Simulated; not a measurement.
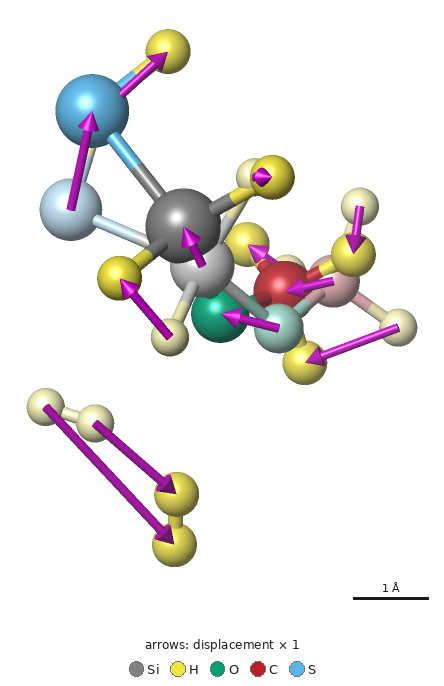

This is a relaxation of CH8OSSi. The starting structure is drawn faded, the final one solid; purple arrows show the displacements, at their true length. The two geometries are superimposed by the best rigid fit.

The picture is a ball-and-stick view, seen at a tilt.

The run was meant to prepare an end point of a later path (reaction) calculation, from a guessed geometry; whether the relaxed structure still is that end point isn't judged here.

All numbers below come from an electronic-structure code, RKS PBE0/6-31G*. Set-up: no spin polarisation; force threshold 0.03 eV/Å; at most 50 steps.

**Which element moves most?**

Hydrogen: up to 2.62 Å, against 1.39 Å for sulfur.

**What happened in the run?**

The atom that moves furthest after the best rigid fit is an H atom (2.62 Å). By element the largest moves are H 2.62 Å, S 1.39 Å, O 0.82 Å, C 0.67 Å, Si 0.61 Å. Among the contacts that change: H–H 0.701 → 0.745 Å, S–Si 2.156 → 2.147 Å, H–S 1.343 → 1.347 Å. Among the angles between lasting bonds that change: H–Si–S 108.2° → 105.9°, Si–S–H 94.4° → 96.4°. Among other motions, groups turn about S–Si by about 20°. Over 41 accepted moves (42 points after the start) the energy falls by 0.174 eV. Largest force component: 1.7 eV/Å at the start, 0.018 eV/Å at the end. The line search rejected the trial step at point 20 of the run, counted from 0. The forces were under the threshold at step 25 (counted from 0), but the run went on from there.

Limits of the set-up: the start holds two separate molecules, 2.5 Å apart at their closest, whose relative position is a soft coordinate and is computed without a dispersion correction.

The PBE0/6-31G* relaxation behind this (12 atoms in its input) needed 2 min on 2 threads of Arm Neoverse V1, with a peak memory of 0.18 GiB. Command: `dft run input.yaml --threads 2 --pin off --max-ram 3072MiB --backend cpu --events-out ev --progress --plain --runs-dir out`. The host was shared, and the program was a development build.
